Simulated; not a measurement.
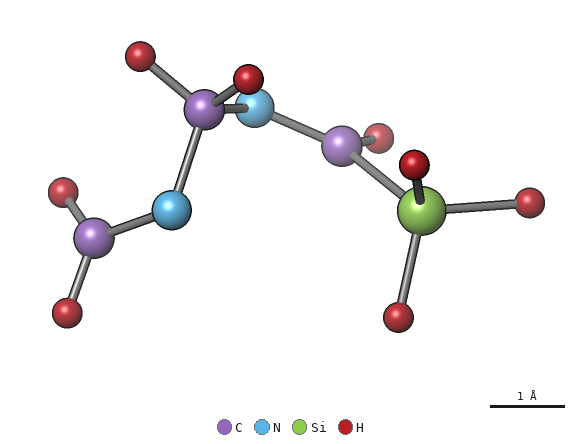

This is the input geometry for a relaxation of C₃H₈N₂Si. The picture is a ball-and-stick view, seen face on.

The run was meant to prepare an end point of a later path (hydrogen shift) calculation, from a guessed geometry; whether the relaxed structure still is that end point isn't judged here.

All numbers below come from RKS revPBE-D4/6-31G.

Input
```yaml
crystal:
  periodic: [false, false, false]
  atoms:
    - { symbol: C, position_ang: [1.0627, -2.1474, -0.6227] }
    - { symbol: "N", position_ang: [1.1789, -0.9239, -0.1563] }
    - { symbol: C, position_ang: [0.3649, -0.6807, 1.0379] }
    - { symbol: "N", position_ang: [-0.9333, -0.4957, 0.71] }
    - { symbol: C, position_ang: [-1.3961, 0.5477, 0.0756] }
    - { symbol: Si, position_ang: [-0.4364, 2.0582, -0.5168] }
    - { symbol: H, position_ang: [1.5814, -2.4022, -1.5414] }
    - { symbol: H, position_ang: [0.3809, -2.8394, -0.1948] }
    - { symbol: H, position_ang: [0.4969, -1.5039, 1.7958] }
    - { symbol: H, position_ang: [0.7979, 0.1865, 1.6143] }
    - { symbol: H, position_ang: [-2.4832, 0.6328, -0.1143] }
    - { symbol: H, position_ang: [0.1424, 1.8429, -1.862] }
    - { symbol: H, position_ang: [-1.3961, 3.2422, -0.6333] }
    - { symbol: H, position_ang: [0.6261, 2.4536, 0.4367] }
basis:
  gaussian: { orbitals: "6-31G" }
hamiltonian:
  xc: revpbe
  dispersion: d4
relax:
  f_tol: 0.02
  max_steps: 50
output:
  orbitals: {}
```

Launched with:
```bash
dft run input.yaml --threads 1 --pin off --max-ram 2048MiB --backend cpu --events-out ev --progress --plain --runs-dir out
```

> What does the optimiser find from here?

The energy falls by 17.4 kcal/mol in 21 accepted moves (23 points after the start). Largest force component: 5.1 eV/Å at the start, 0.017 eV/Å at the end. The line search rejected the trial steps at points 16, 19 of the run, counted from 0. H7 moves most after the best rigid fit: 1.16 Å. By element the largest moves are H 1.16 Å, N 0.76 Å, C 0.67 Å, Si 0.50 Å. Near-neighbour distances that change, for instance: N2–Si6 3.411 → 2.651 Å, C3–N4 1.352 → 1.475 Å, C5–Si6 1.885 → 1.952 Å, C1–H8 1.062 → 1.107 Å. Among the angles between lasting bonds that change: H9–C3–H10 100.0° → 107.7°, C1–N2–C3 113.2° → 120.9°, C5–Si6–H13 109.0° → 102.1°. Among other motions, groups turn about N2–C3 by about 65°, C3–N4 by about 55°.

History of the run:

```
step  E − E(0), kcal/mol  largest force component, eV/Å      note
   0                0.00                         5.1144          
   1               -7.27                         2.2446          
   2              -10.64                         1.1582          
   3              -11.48                         1.1822          
   4              -12.97                         0.4577          
   5              -13.72                         0.3048          
   6              -14.24                         0.4487          
   7              -14.70                         0.7196          
   8              -15.01                         0.6763          
   9              -15.33                         0.7844          
  10              -15.82                         0.3279          
  11              -16.29                         0.3268          
  12              -16.59                         0.2185          
  13              -16.87                         0.3357          
  14              -16.97                         0.4741          
  15              -17.04                         0.3379          
  16              -16.20                         0.5048  rejected
  17              -17.20                         0.1375          
  18              -17.30                         0.1383          
  19              -16.26                         0.7741  rejected
  20              -17.38                         0.0392          
  21              -17.38                         0.0544          
  22              -17.39                         0.0341          
  23              -17.39                         0.0167
```

The structure at the end:

```xyz
14

C     1.3838   -1.5570   -0.6673
N     0.7218   -0.6442   -0.0436
C    -0.0462   -0.9645    1.1745
N    -1.2802   -0.1663    1.3056
C    -1.4632    0.8738    0.5488
Si   -0.3119    1.6739   -0.8089
H     1.9196   -1.2892   -1.5858
H     1.4426   -2.6118   -0.3368
H    -0.3259   -2.0350    1.2343
H     0.5838   -0.7324    2.0544
H    -2.4067    1.4135    0.7295
H    -0.1836    0.9151   -2.1128
H    -1.0786    2.9528   -1.1683
H     1.0317    2.1422   -0.2949
```

The end point in the same view:

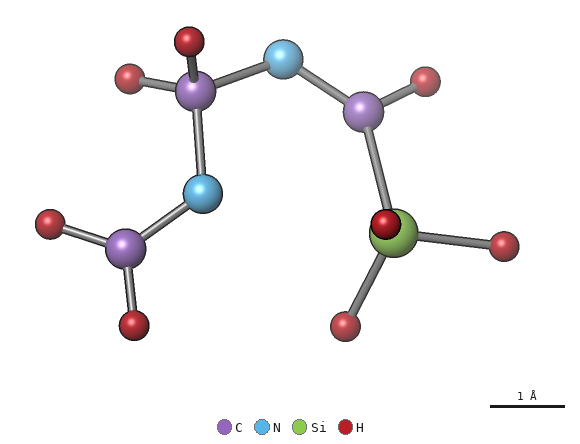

The revPBE-D4/6-31G relaxation behind this (14 atoms in its input) took 1.7 min (wall time) on one thread of Arm Neoverse V2. The host was shared, so the time is rough. The program was a development build.
